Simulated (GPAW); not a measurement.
Consider AlN (wurtzite (AlN)1-x(InN)x, x = 0, P6_3mc).

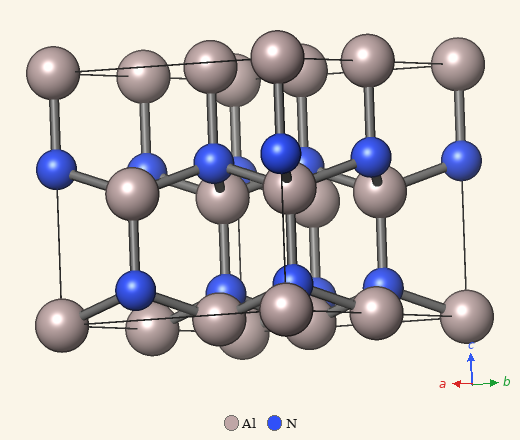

The structure (aluminium light grey, nitrogen blue). Some periodic images of atoms are drawn too.

```cif
data_structure
_symmetry_space_group_name_H-M 'P 1'
_symmetry_Int_Tables_number 1
_cell_length_a 6.2240
_cell_length_b 5.3901
_cell_length_c 4.9820
_cell_angle_alpha 90.000
_cell_angle_beta 90.000
_cell_angle_gamma 90.000
_cell_volume 167.14
loop_
_atom_site_label
_atom_site_type_symbol
_atom_site_fract_x
_atom_site_fract_y
_atom_site_fract_z
_atom_site_occupancy
Al1 Al 0.00000 0.99997 0.00097 1
N2 N 0.00000 0.33317 0.11888 1
Al3 Al 0.00000 0.33334 0.50094 1
N4 N 0.00000 0.00003 0.61899 1
Al5 Al 0.25000 0.49997 0.00097 1
N6 N 0.25002 0.83317 0.11888 1
Al7 Al 0.25000 0.83333 0.50093 1
N8 N 0.25002 0.50003 0.61899 1
Al9 Al 0.50000 0.99998 0.00097 1
N10 N 0.50000 0.33316 0.11888 1
Al11 Al 0.50000 0.33333 0.50093 1
N12 N 0.50000 0.00003 0.61899 1
Al13 Al 0.75000 0.49997 0.00097 1
N14 N 0.74998 0.83317 0.11888 1
Al15 Al 0.75000 0.83333 0.50093 1
N16 N 0.74998 0.50003 0.61899 1
```

Absorber: atom 2, with 3 Al at 1.89 Å and 1 Al at 1.90 Å (tetrahedral). Method: GPAW, PBE, excited-electron core hole (neutral cell), 16-atom cell with 5.0 Å between holes, 4×4×4 k points, dipole transitions, Gaussian full width 0.9 eV up to 4 eV, rising linearly to 3.5 eV at 25 eV.

**Question.** Predict the near-edge structure at the N K edge.

Main maxima up to 23 eV above the zero (height): 2.4 eV (1.92), 5.0 eV (2.27), 7.3 eV (2.10), 11.2 eV (0.69) and 21.1 eV (1.18). A K edge sees empty p states on the absorber. The total-energy difference is 407.25 eV. One term is added: -7.82 eV, since the hole is spin-paired here and a spin-polarised one costs that much less in the free atom (computed apart). The photon energy is then 399.43 eV. The functional leaves an error of a few eV in such absolute values.

The N K spectrum (energy from the bottom of the conduction band, which holds the excited electron; intensity scaled to a mean of 1 over the first 20 eV; polarised curves are means over the symmetry-equivalent atoms):

| E (eV) | isotropic | ε ⊥ c | ε ∥ c |
| --- | --- | --- | --- |
| -2.0 | 0.00 | 0.00 | 0.00 |
| -0.5 | 0.00 | 0.00 | 0.00 |
| 1.0 | 0.21 | 0.20 | 0.22 |
| 2.5 | 1.91 | 1.87 | 1.99 |
| 4.0 | 1.40 | 1.56 | 1.07 |
| 5.5 | 2.01 | 2.03 | 1.98 |
| 7.0 | 1.99 | 1.74 | 2.48 |
| 8.5 | 1.11 | 1.11 | 1.12 |
| 10.0 | 0.59 | 0.72 | 0.31 |
| 11.5 | 0.68 | 0.68 | 0.67 |
| 13.0 | 0.41 | 0.36 | 0.51 |
| 14.5 | 0.46 | 0.45 | 0.48 |
| 16.0 | 0.52 | 0.50 | 0.55 |
| 17.5 | 0.76 | 0.73 | 0.84 |
| 19.0 | 1.05 | 1.09 | 0.98 |
| 20.5 | 1.16 | 1.24 | 1.01 |
| 22.0 | 1.14 | 1.18 | 1.05 |
| 23.5 | 0.90 | 0.85 | 0.99 |

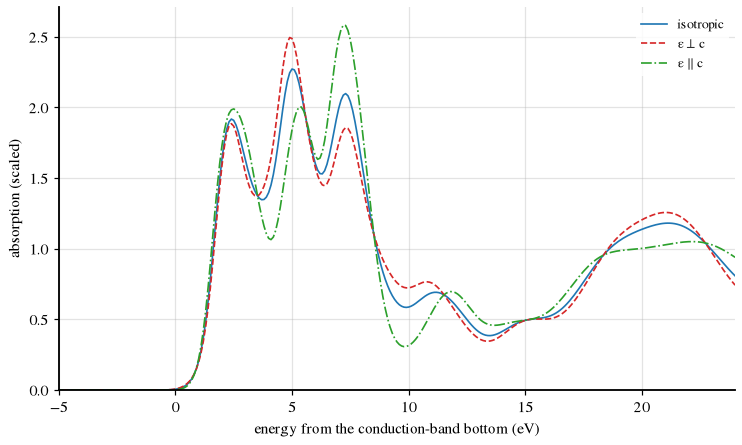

The N K edge.

The holes are only 5.0 Å apart, so the shape is probably not converged with cell size; no larger cell was run here. The mesh is coarse (0.32 Å⁻¹ between points), so small maxima may be mesh ripples.

Measured cost of the runs behind these results (GPAW, PBE, AlN, 16 atoms, cutoff 500 eV), all on 4 MPI ranks of Intel Xeon Platinum 8223CL at 3.00GHz (Skylake/Cascade Lake), shared host:

| run | k-mesh | spectrum's k-mesh | empty bands | core hole | wall time |
| --- | --- | --- | --- | --- | --- |
| SCF | 4×5×5 | – | – | – | 43 s |
| core-level spectrum | 3×3×3 | 4×4×4 | 87 | XCH | 77 s |

[Banner, clock and machine lines of the logs are left out without a mark of their own.]

[Logs are printed without paths, hosts, clocks, repeated set-up lines and the standing remarks that a program may print on its own settings, such as how far it seeks lower states.]

[Hosts, paths, dates, database ids (printed as entryN), source tags and the programs' standing remarks are cut or masked in the printed files.]

[Lists of maxima count a maximum above −3 eV only where it reaches 4 % of the highest in the window and stands out from its surroundings by 2 % of it (1.5 % where it reaches 55 %); shoulders and weaker maxima are passed over, and of the rest the first, up to two pre-edge ones and the few strongest are named.]
